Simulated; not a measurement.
## BH$_{3}$ClOF: molecular dynamics (part 1 of 3)

The run: molecular dynamics of BH$_{3}$ClOF. Method and program: RKS PBE0-D4/def2-SVP.

It belongs to a series of runs on one base structure; here: dynamics from the highest image of the converged band. Figures and captions count atoms from 1; the log counts them from 0 in places.

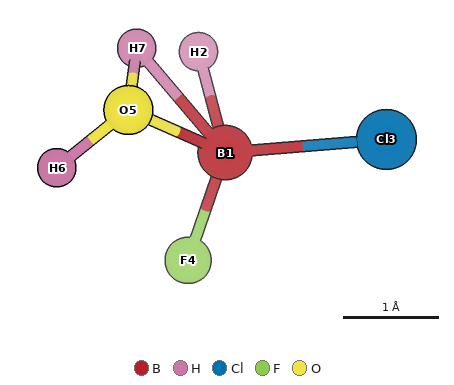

*The input geometry (ball-and-stick view, seen at a tilt; atoms are numbered from 1 in the order of the input).*

**Input**
```yaml
crystal:
  periodic: [false, false, false]
  atoms:
    - { symbol: B, position_ang: [0.076345, -0.305813, 0.007683] }
    - { symbol: H, position_ang: [0.098428, 0.214565, 1.283195] }
    - { symbol: Cl, position_ang: [1.341272, 0.509539, -0.946128] }
    - { symbol: F, position_ang: [-1.190202, -0.26864, -0.446935] }
    - { symbol: O, position_ang: [0.460365, -1.710671, 0.485522] }
    - { symbol: H, position_ang: [-0.315871, -2.284806, 0.407557] }
    - { symbol: H, position_ang: [0.274762, -0.815173, 1.339906] }
basis:
  gaussian: { orbitals: def2-SVP }
hamiltonian:
  xc: pbe0
  dispersion: d4
md:
  timestep: 0.5
  n_steps: 200
  ensemble: nve
  temperature: 300.0
  initial_velocities: maxwell_boltzmann
  seed: 7737
```

Command:
```bash
dft run input.yaml --threads 1 --pin off --max-ram 2048MiB --backend cpu --events-out ev --progress --plain --runs-dir out
```

**The program's output**
```
Engine: dft, x86_64-unknown-linux-gnu
Functional definition: PBE0
  parameter a = 0.25
  parameter kappa = 0.804
  parameter beta = 0.06672455060314922
  exchange = (1 - a)*pbe_x(kappa = kappa, mu = beta*pi^2/3) + a*exact_x
  correlation = pbe_c(beta = beta)
782 factors; integrals over basis functions are off by at most 3.9e-4 eV
mean field evaluation 1: about -17992.4519 eV, gradient 4.3e1 eV
mean field evaluation 2: about -17988.8950 eV, gradient 6.2e1 eV
mean field evaluation 4: about -17995.4464 eV, gradient 2.0e0 eV
mean field evaluation 8: about -17995.4987 eV, gradient 1.1e-1 eV
mean field evaluation 16: about -17995.4987 eV, gradient 8.3e-6 eV
mean field -17995.49868515 eV, -661.3223788922 hartree, gradient 8.3e-6 eV, S^2 0.000000; 0 other end points of the search recorded, 0 dependent functions left out
the calculation of the forces begins
reference -17995.49870444 eV, -661.3223796010 hartree; 21, 21 occupied and 54, 54 virtual orbitals, 782 factors
md step     0: t =     0.00 fs  T =   300.0 K  F+E_penalty+E_count = -17995.58936203 eV  E_kin = 0.193890 eV  conserved = -17995.39547203 eV  (27 SCF iters)
these checks for a lower state are left out or cut short: starts, cluster_reference, orbital_swaps, neighbouring_geometries, increment
782 factors; integrals over basis functions are off by at most 4.0e-4 eV
mean field -17995.49631434 eV, -661.3222917666 hartree, gradient 1.1e-5 eV, S^2 0.000000; 0 other end points of the search recorded, 0 dependent functions left out
the calculation of the forces begins
reference -17995.49633363 eV, -661.3222924754 hartree; 21, 21 occupied and 54, 54 virtual orbitals, 782 factors
md step     1: t =     0.50 fs  T =   296.4 K  F+E_penalty+E_count = -17995.58701498 eV  E_kin = 0.191569 eV  conserved = -17995.39544598 eV  (31 SCF iters, 3 dispersion substeps)
[... from here on the SCF iterations and repeated set-up lines of each step are left out, up to the last step ...]
md step     2: t =     1.00 fs  T =   286.4 K  F+E_penalty+E_count = -17995.58051713 eV  E_kin = 0.185119 eV  conserved = -17995.39539777 eV  (31 SCF iters, 3 dispersion substeps)
md step     3: t =     1.50 fs  T =   271.2 K  F+E_penalty+E_count = -17995.57058613 eV  E_kin = 0.175250 eV  conserved = -17995.39533600 eV  (31 SCF iters, 3 dispersion substeps)
md step     4: t =     2.00 fs  T =   252.1 K  F+E_penalty+E_count = -17995.55817154 eV  E_kin = 0.162904 eV  conserved = -17995.39526761 eV  (32 SCF iters, 3 dispersion substeps)
md step     5: t =     2.50 fs  T =   230.8 K  F+E_penalty+E_count = -17995.54433751 eV  E_kin = 0.149139 eV  conserved = -17995.39519828 eV  (31 SCF iters, 3 dispersion substeps)
md step     6: t =     3.00 fs  T =   208.9 K  F+E_penalty+E_count = -17995.53017466 eV  E_kin = 0.135044 eV  conserved = -17995.39513065 eV  (31 SCF iters, 3 dispersion substeps)
md step     7: t =     3.50 fs  T =   188.3 K  F+E_penalty+E_count = -17995.51675464 eV  E_kin = 0.121689 eV  conserved = -17995.39506567 eV  (30 SCF iters, 3 dispersion substeps)
md step     8: t =     4.00 fs  T =   170.4 K  F+E_penalty+E_count = -17995.50511060 eV  E_kin = 0.110106 eV  conserved = -17995.39500459 eV  (31 SCF iters, 3 dispersion substeps)
md step     9: t =     4.50 fs  T =   156.7 K  F+E_penalty+E_count = -17995.49621626 eV  E_kin = 0.101266 eV  conserved = -17995.39494986 eV  (31 SCF iters, 3 dispersion substeps)
md step    10: t =     5.00 fs  T =   148.6 K  F+E_penalty+E_count = -17995.49094483 eV  E_kin = 0.096039 eV  conserved = -17995.39490590 eV  (31 SCF iters, 3 dispersion substeps)
md step    11: t =     5.50 fs  T =   147.2 K  F+E_penalty+E_count = -17995.49000233 eV  E_kin = 0.095124 eV  conserved = -17995.39487812 eV  (31 SCF iters, 3 dispersion substeps)
md step    12: t =     6.00 fs  T =   153.1 K  F+E_penalty+E_count = -17995.49384881 eV  E_kin = 0.098977 eV  conserved = -17995.39487189 eV  (31 SCF iters, 3 dispersion substeps)
md step    13: t =     6.50 fs  T =   166.7 K  F+E_penalty+E_count = -17995.50263043 eV  E_kin = 0.107739 eV  conserved = -17995.39489094 eV  (31 SCF iters, 3 dispersion substeps)
md step    14: t =     7.00 fs  T =   187.5 K  F+E_penalty+E_count = -17995.51614983 eV  E_kin = 0.121213 eV  conserved = -17995.39493635 eV  (31 SCF iters, 3 dispersion substeps)
md step    15: t =     7.50 fs  T =   214.9 K  F+E_penalty+E_count = -17995.53389031 eV  E_kin = 0.138884 eV  conserved = -17995.39500601 eV  (31 SCF iters, 3 dispersion substeps)
md step    16: t =     8.00 fs  T =   247.5 K  F+E_penalty+E_count = -17995.55507806 eV  E_kin = 0.159985 eV  conserved = -17995.39509257 eV  (31 SCF iters, 3 dispersion substeps)
md step    17: t =     8.50 fs  T =   284.1 K  F+E_penalty+E_count = -17995.57878864 eV  E_kin = 0.183611 eV  conserved = -17995.39517750 eV  (26 SCF iters, 3 dispersion substeps)
md step    18: t =     9.00 fs  T =   323.4 K  F+E_penalty+E_count = -17995.60422806 eV  E_kin = 0.209002 eV  conserved = -17995.39522636 eV  (31 SCF iters, 3 dispersion substeps)
md step    19: t =     9.50 fs  T =   365.3 K  F+E_penalty+E_count = -17995.63128020 eV  E_kin = 0.236086 eV  conserved = -17995.39519455 eV  (30 SCF iters, 3 dispersion substeps)
md step    20: t =    10.00 fs  T =   411.7 K  F+E_penalty+E_count = -17995.66114985 eV  E_kin = 0.266096 eV  conserved = -17995.39505372 eV  (30 SCF iters, 3 dispersion substeps)
md step    21: t =    10.50 fs  T =   467.0 K  F+E_penalty+E_count = -17995.69666622 eV  E_kin = 0.301828 eV  conserved = -17995.39483782 eV  (30 SCF iters, 3 dispersion substeps)
md step    22: t =    11.00 fs  T =   536.8 K  F+E_penalty+E_count = -17995.74160734 eV  E_kin = 0.346938 eV  conserved = -17995.39466932 eV  (30 SCF iters, 3 dispersion substeps)
md step    23: t =    11.50 fs  T =   625.2 K  F+E_penalty+E_count = -17995.79875632 eV  E_kin = 0.404054 eV  conserved = -17995.39470261 eV  (30 SCF iters, 3 dispersion substeps)
md step    24: t =    12.00 fs  T =   731.3 K  F+E_penalty+E_count = -17995.86762699 eV  E_kin = 0.472635 eV  conserved = -17995.39499184 eV  (31 SCF iters, 3 dispersion substeps)
md step    25: t =    12.50 fs  T =   848.4 K  F+E_penalty+E_count = -17995.94375509 eV  E_kin = 0.548338 eV  conserved = -17995.39541754 eV  (30 SCF iters, 3 dispersion substeps)
md step    26: t =    13.00 fs  T =   966.7 K  F+E_penalty+E_count = -17996.02054471 eV  E_kin = 0.624776 eV  conserved = -17995.39576908 eV  (31 SCF iters, 3 dispersion substeps)
md step    27: t =    13.50 fs  T =  1077.8 K  F+E_penalty+E_count = -17996.09247181 eV  E_kin = 0.696573 eV  conserved = -17995.39589893 eV  (30 SCF iters, 3 dispersion substeps)
md step    28: t =    14.00 fs  T =  1178.4 K  F+E_penalty+E_count = -17996.15740468 eV  E_kin = 0.761604 eV  conserved = -17995.39580056 eV  (30 SCF iters, 3 dispersion substeps)
md step    29: t =    14.50 fs  T =  1270.6 K  F+E_penalty+E_count = -17996.21679616 eV  E_kin = 0.821220 eV  conserved = -17995.39557654 eV  (30 SCF iters, 3 dispersion substeps)
md step    30: t =    15.00 fs  T =  1359.6 K  F+E_penalty+E_count = -17996.27409093 eV  E_kin = 0.878729 eV  conserved = -17995.39536145 eV  (30 SCF iters, 3 dispersion substeps)
md step    31: t =    15.50 fs  T =  1450.3 K  F+E_penalty+E_count = -17996.33257369 eV  E_kin = 0.937308 eV  conserved = -17995.39526532 eV  (30 SCF iters, 3 dispersion substeps)
md step    32: t =    16.00 fs  T =  1544.7 K  F+E_penalty+E_count = -17996.39369001 eV  E_kin = 0.998334 eV  conserved = -17995.39535621 eV  (30 SCF iters, 3 dispersion substeps)
md step    33: t =    16.50 fs  T =  1640.8 K  F+E_penalty+E_count = -17996.45611706 eV  E_kin = 1.060462 eV  conserved = -17995.39565527 eV  (30 SCF iters, 3 dispersion substeps)
md step    34: t =    17.00 fs  T =  1732.1 K  F+E_penalty+E_count = -17996.51553095 eV  E_kin = 1.119433 eV  conserved = -17995.39609764 eV  (28 SCF iters, 3 dispersion substeps)
md step    35: t =    17.50 fs  T =  1808.9 K  F+E_penalty+E_count = -17996.56560138 eV  E_kin = 1.169112 eV  conserved = -17995.39648918 eV  (27 SCF iters, 3 dispersion substeps)
md step    36: t =    18.00 fs  T =  1863.6 K  F+E_penalty+E_count = -17996.60100994 eV  E_kin = 1.204461 eV  conserved = -17995.39654887 eV  (29 SCF iters, 3 dispersion substeps)
md step    37: t =    18.50 fs  T =  1896.2 K  F+E_penalty+E_count = -17996.62162532 eV  E_kin = 1.225508 eV  conserved = -17995.39611765 eV  (30 SCF iters, 3 dispersion substeps)
md step    38: t =    19.00 fs  T =  1917.2 K  F+E_penalty+E_count = -17996.63451160 eV  E_kin = 1.239077 eV  conserved = -17995.39543421 eV  (30 SCF iters, 3 dispersion substeps)
md step    39: t =    19.50 fs  T =  1941.8 K  F+E_penalty+E_count = -17996.65006708 eV  E_kin = 1.254994 eV  conserved = -17995.39507330 eV  (30 SCF iters, 3 dispersion substeps)
md step    40: t =    20.00 fs  T =  1977.9 K  F+E_penalty+E_count = -17996.67368912 eV  E_kin = 1.278328 eV  conserved = -17995.39536094 eV  (30 SCF iters, 3 dispersion substeps)
md step    41: t =    20.50 fs  T =  2019.6 K  F+E_penalty+E_count = -17996.70123884 eV  E_kin = 1.305273 eV  conserved = -17995.39596570 eV  (30 SCF iters, 3 dispersion substeps)
md step    42: t =    21.00 fs  T =  2054.0 K  F+E_penalty+E_count = -17996.72377762 eV  E_kin = 1.327476 eV  conserved = -17995.39630122 eV  (30 SCF iters, 3 dispersion substeps)
md step    43: t =    21.50 fs  T =  2073.3 K  F+E_penalty+E_count = -17996.73612413 eV  E_kin = 1.340001 eV  conserved = -17995.39612297 eV  (30 SCF iters, 3 dispersion substeps)
md step    44: t =    22.00 fs  T =  2081.4 K  F+E_penalty+E_count = -17996.74078710 eV  E_kin = 1.345189 eV  conserved = -17995.39559829 eV  (30 SCF iters, 3 dispersion substeps)
md step    45: t =    22.50 fs  T =  2089.9 K  F+E_penalty+E_count = -17996.74572958 eV  E_kin = 1.350694 eV  conserved = -17995.39503527 eV  (30 SCF iters, 3 dispersion substeps)
md step    46: t =    23.00 fs  T =  2112.0 K  F+E_penalty+E_count = -17996.75965226 eV  E_kin = 1.364982 eV  conserved = -17995.39467062 eV  (30 SCF iters, 3 dispersion substeps)
md step    47: t =    23.50 fs  T =  2156.3 K  F+E_penalty+E_count = -17996.78821124 eV  E_kin = 1.393594 eV  conserved = -17995.39461697 eV  (30 SCF iters, 3 dispersion substeps)
md step    48: t =    24.00 fs  T =  2224.0 K  F+E_penalty+E_count = -17996.83223924 eV  E_kin = 1.437344 eV  conserved = -17995.39489490 eV  (30 SCF iters, 3 dispersion substeps)
md step    49: t =    24.50 fs  T =  2308.5 K  F+E_penalty+E_count = -17996.88744036 eV  E_kin = 1.492010 eV  conserved = -17995.39543069 eV  (30 SCF iters, 3 dispersion substeps)
md step    50: t =    25.00 fs  T =  2397.4 K  F+E_penalty+E_count = -17996.94546368 eV  E_kin = 1.549427 eV  conserved = -17995.39603689 eV  (30 SCF iters, 3 dispersion substeps)
md step    51: t =    25.50 fs  T =  2476.5 K  F+E_penalty+E_count = -17996.99695404 eV  E_kin = 1.600541 eV  conserved = -17995.39641323 eV  (30 SCF iters, 3 dispersion substeps)
md step    52: t =    26.00 fs  T =  2537.4 K  F+E_penalty+E_count = -17997.03624651 eV  E_kin = 1.639938 eV  conserved = -17995.39630879 eV  (30 SCF iters, 3 dispersion substeps)
md step    53: t =    26.50 fs  T =  2582.6 K  F+E_penalty+E_count = -17997.06495529 eV  E_kin = 1.669143 eV  conserved = -17995.39581196 eV  (30 SCF iters, 3 dispersion substeps)
md step    54: t =    27.00 fs  T =  2622.5 K  F+E_penalty+E_count = -17997.09033194 eV  E_kin = 1.694893 eV  conserved = -17995.39543931 eV  (26 SCF iters, 3 dispersion substeps)
md step    55: t =    27.50 fs  T =  2664.3 K  F+E_penalty+E_count = -17997.11762806 eV  E_kin = 1.721956 eV  conserved = -17995.39567177 eV  (30 SCF iters, 3 dispersion substeps)
md step    56: t =    28.00 fs  T =  2703.0 K  F+E_penalty+E_count = -17997.14329377 eV  E_kin = 1.746921 eV  conserved = -17995.39637283 eV  (30 SCF iters, 3 dispersion substeps)
md step    57: t =    28.50 fs  T =  2723.1 K  F+E_penalty+E_count = -17997.15691968 eV  E_kin = 1.759967 eV  conserved = -17995.39695247 eV  (30 SCF iters, 3 dispersion substeps)
md step    58: t =    29.00 fs  T =  2711.9 K  F+E_penalty+E_count = -17997.14971902 eV  E_kin = 1.752704 eV  conserved = -17995.39701530 eV  (30 SCF iters, 3 dispersion substeps)
md step    59: t =    29.50 fs  T =  2667.4 K  F+E_penalty+E_count = -17997.12056931 eV  E_kin = 1.723959 eV  conserved = -17995.39661060 eV  (30 SCF iters, 3 dispersion substeps)
md step    60: t =    30.00 fs  T =  2598.7 K  F+E_penalty+E_count = -17997.07559242 eV  E_kin = 1.679572 eV  conserved = -17995.39602077 eV  (30 SCF iters, 3 dispersion substeps)
md step    61: t =    30.50 fs  T =  2519.6 K  F+E_penalty+E_count = -17997.02395328 eV  E_kin = 1.628445 eV  conserved = -17995.39550794 eV  (30 SCF iters, 3 dispersion substeps)
md step    62: t =    31.00 fs  T =  2442.3 K  F+E_penalty+E_count = -17996.97370373 eV  E_kin = 1.578482 eV  conserved = -17995.39522172 eV  (30 SCF iters, 3 dispersion substeps)
md step    63: t =    31.50 fs  T =  2373.8 K  F+E_penalty+E_count = -17996.92937833 eV  E_kin = 1.534166 eV  conserved = -17995.39521250 eV  (30 SCF iters, 3 dispersion substeps)
md step    64: t =    32.00 fs  T =  2314.3 K  F+E_penalty+E_count = -17996.89117908 eV  E_kin = 1.495730 eV  conserved = -17995.39544894 eV  (30 SCF iters, 3 dispersion substeps)
md step    65: t =    32.50 fs  T =  2258.5 K  F+E_penalty+E_count = -17996.85546504 eV  E_kin = 1.459677 eV  conserved = -17995.39578757 eV  (30 SCF iters, 3 dispersion substeps)
md step    66: t =    33.00 fs  T =  2198.8 K  F+E_penalty+E_count = -17996.81705977 eV  E_kin = 1.421092 eV  conserved = -17995.39596785 eV  (30 SCF iters, 3 dispersion substeps)
md step    67: t =    33.50 fs  T =  2131.6 K  F+E_penalty+E_count = -17996.77337203 eV  E_kin = 1.377648 eV  conserved = -17995.39572452 eV  (30 SCF iters, 3 dispersion substeps)
md step    68: t =    34.00 fs  T =  2062.9 K  F+E_penalty+E_count = -17996.72829486 eV  E_kin = 1.333241 eV  conserved = -17995.39505380 eV  (31 SCF iters, 3 dispersion substeps)
md step    69: t =    34.50 fs  T =  2007.6 K  F+E_penalty+E_count = -17996.69191652 eV  E_kin = 1.297517 eV  conserved = -17995.39439931 eV  (30 SCF iters, 3 dispersion substeps)
md step    70: t =    35.00 fs  T =  1979.7 K  F+E_penalty+E_count = -17996.67381658 eV  E_kin = 1.279484 eV  conserved = -17995.39433260 eV  (30 SCF iters, 3 dispersion substeps)
md step    71: t =    35.50 fs  T =  1980.5 K  F+E_penalty+E_count = -17996.67490983 eV  E_kin = 1.280007 eV  conserved = -17995.39490270 eV  (30 SCF iters, 3 dispersion substeps)
md step    72: t =    36.00 fs  T =  1997.8 K  F+E_penalty+E_count = -17996.68676728 eV  E_kin = 1.291192 eV  conserved = -17995.39557482 eV  (26 SCF iters, 3 dispersion substeps)
md step    73: t =    36.50 fs  T =  2016.7 K  F+E_penalty+E_count = -17996.69923483 eV  E_kin = 1.303382 eV  conserved = -17995.39585285 eV  (30 SCF iters, 3 dispersion substeps)
md step    74: t =    37.00 fs  T =  2030.3 K  F+E_penalty+E_count = -17996.70784151 eV  E_kin = 1.312160 eV  conserved = -17995.39568190 eV  (30 SCF iters, 3 dispersion substeps)
md step    75: t =    37.50 fs  T =  2041.9 K  F+E_penalty+E_count = -17996.71499009 eV  E_kin = 1.319684 eV  conserved = -17995.39530614 eV  (30 SCF iters, 3 dispersion substeps)
md step    76: t =    38.00 fs  T =  2060.1 K  F+E_penalty+E_count = -17996.72645221 eV  E_kin = 1.331459 eV  conserved = -17995.39499282 eV  (30 SCF iters, 3 dispersion substeps)
md step    77: t =    38.50 fs  T =  2092.3 K  F+E_penalty+E_count = -17996.74718141 eV  E_kin = 1.352278 eV  conserved = -17995.39490334 eV  (30 SCF iters, 3 dispersion substeps)
md step    78: t =    39.00 fs  T =  2140.8 K  F+E_penalty+E_count = -17996.77867415 eV  E_kin = 1.383581 eV  conserved = -17995.39509285 eV  (30 SCF iters, 3 dispersion substeps)
md step    79: t =    39.50 fs  T =  2201.0 K  F+E_penalty+E_count = -17996.81805065 eV  E_kin = 1.422517 eV  conserved = -17995.39553344 eV  (30 SCF iters, 3 dispersion substeps)
md step    80: t =    40.00 fs  T =  2262.7 K  F+E_penalty+E_count = -17996.85848980 eV  E_kin = 1.462390 eV  conserved = -17995.39609961 eV  (30 SCF iters, 3 dispersion substeps)
md step    81: t =    40.50 fs  T =  2312.7 K  F+E_penalty+E_count = -17996.89126604 eV  E_kin = 1.494712 eV  conserved = -17995.39655423 eV  (30 SCF iters, 3 dispersion substeps)
md step    82: t =    41.00 fs  T =  2341.0 K  F+E_penalty+E_count = -17996.90957535 eV  E_kin = 1.512965 eV  conserved = -17995.39661061 eV  (30 SCF iters, 3 dispersion substeps)
md step    83: t =    41.50 fs  T =  2346.6 K  F+E_penalty+E_count = -17996.91280755 eV  E_kin = 1.516636 eV  conserved = -17995.39617130 eV  (30 SCF iters, 3 dispersion substeps)
md step    84: t =    42.00 fs  T =  2339.7 K  F+E_penalty+E_count = -17996.90768383 eV  E_kin = 1.512117 eV  conserved = -17995.39556705 eV  (30 SCF iters, 3 dispersion substeps)
md step    85: t =    42.50 fs  T =  2332.9 K  F+E_penalty+E_count = -17996.90312540 eV  E_kin = 1.507739 eV  conserved = -17995.39538613 eV  (30 SCF iters, 3 dispersion substeps)
md step    86: t =    43.00 fs  T =  2330.1 K  F+E_penalty+E_count = -17996.90178979 eV  E_kin = 1.505952 eV  conserved = -17995.39583819 eV  (30 SCF iters, 3 dispersion substeps)
md step    87: t =    43.50 fs  T =  2321.9 K  F+E_penalty+E_count = -17996.89714924 eV  E_kin = 1.500660 eV  conserved = -17995.39648960 eV  (30 SCF iters, 3 dispersion substeps)
md step    88: t =    44.00 fs  T =  2294.5 K  F+E_penalty+E_count = -17996.87969373 eV  E_kin = 1.482931 eV  conserved = -17995.39676313 eV  (29 SCF iters, 3 dispersion substeps)
md step    89: t =    44.50 fs  T =  2241.6 K  F+E_penalty+E_count = -17996.84527023 eV  E_kin = 1.448770 eV  conserved = -17995.39650007 eV  (30 SCF iters, 3 dispersion substeps)
md step    90: t =    45.00 fs  T =  2169.1 K  F+E_penalty+E_count = -17996.79783442 eV  E_kin = 1.401918 eV  conserved = -17995.39591663 eV  (27 SCF iters, 3 dispersion substeps)
md step    91: t =    45.50 fs  T =  2090.7 K  F+E_penalty+E_count = -17996.74652973 eV  E_kin = 1.351229 eV  conserved = -17995.39530055 eV  (30 SCF iters, 3 dispersion substeps)
md step    92: t =    46.00 fs  T =  2021.1 K  F+E_penalty+E_count = -17996.70110297 eV  E_kin = 1.306229 eV  conserved = -17995.39487440 eV  (30 SCF iters, 3 dispersion substeps)
md step    93: t =    46.50 fs  T =  1970.7 K  F+E_penalty+E_count = -17996.66837970 eV  E_kin = 1.273639 eV  conserved = -17995.39474036 eV  (30 SCF iters, 3 dispersion substeps)
md step    94: t =    47.00 fs  T =  1942.9 K  F+E_penalty+E_count = -17996.65057779 eV  E_kin = 1.255672 eV  conserved = -17995.39490605 eV  (30 SCF iters, 3 dispersion substeps)
md step    95: t =    47.50 fs  T =  1933.9 K  F+E_penalty+E_count = -17996.64517121 eV  E_kin = 1.249895 eV  conserved = -17995.39527587 eV  (30 SCF iters, 3 dispersion substeps)
md step    96: t =    48.00 fs  T =  1935.3 K  F+E_penalty+E_count = -17996.64640797 eV  E_kin = 1.250755 eV  conserved = -17995.39565338 eV  (30 SCF iters, 3 dispersion substeps)
md step    97: t =    48.50 fs  T =  1938.6 K  F+E_penalty+E_count = -17996.64864542 eV  E_kin = 1.252908 eV  conserved = -17995.39573726 eV  (30 SCF iters, 3 dispersion substeps)
md step    98: t =    49.00 fs  T =  1942.5 K  F+E_penalty+E_count = -17996.65079214 eV  E_kin = 1.255425 eV  conserved = -17995.39536696 eV  (30 SCF iters, 3 dispersion substeps)
md step    99: t =    49.50 fs  T =  1955.5 K  F+E_penalty+E_count = -17996.65856850 eV  E_kin = 1.263812 eV  conserved = -17995.39475615 eV  (30 SCF iters, 3 dispersion substeps)
md step   100: t =    50.00 fs  T =  1990.5 K  F+E_penalty+E_count = -17996.68096072 eV  E_kin = 1.286476 eV  conserved = -17995.39448471 eV  (29 SCF iters, 3 dispersion substeps)
md step   101: t =    50.50 fs  T =  2053.0 K  F+E_penalty+E_count = -17996.72177593 eV  E_kin = 1.326861 eV  conserved = -17995.39491451 eV  (30 SCF iters, 3 dispersion substeps)
md step   102: t =    51.00 fs  T =  2133.4 K  F+E_penalty+E_count = -17996.77456083 eV  E_kin = 1.378824 eV  conserved = -17995.39573680 eV  (30 SCF iters, 3 dispersion substeps)
```

Timing: a run of the PBE0-D4/def2-SVP dynamics calculation behind this (7 atoms in its input) took 7.7 min (wall time) on one thread of Arm Neoverse V1, with a peak memory of 0.16 GiB. The host was shared with other jobs. The program was a development build.
